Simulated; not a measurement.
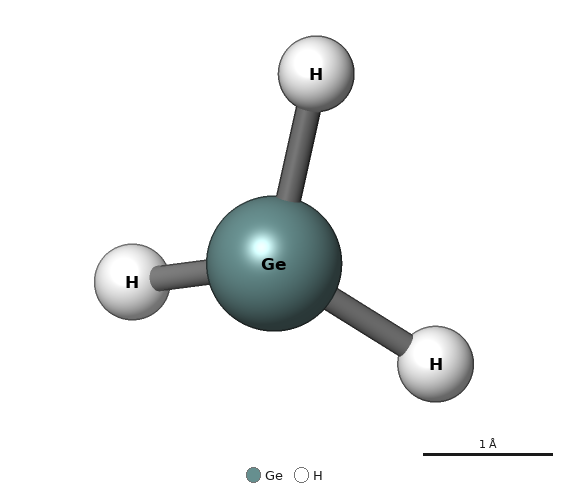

Rendered structure (ball-and-stick style). Every bond is drawn as one stick, whatever its order.

State: neutral, doublet. Computed geometry: PBE0-D4/def2-TZVP optimisation.

Describe the molecule.

The molecule is GeH3. This geometry has C3v symmetry. It is an open-shell species. Coordination: 1 Ge trigonal pyramidal.

The PBE0-D4/def2-TZVP relaxation behind this (4 atoms in its input) took 9.5 s (wall time) on one NVIDIA H100 GPU, with 3 threads (processor not recorded). The GPU was shared with other jobs. The program was a development build.
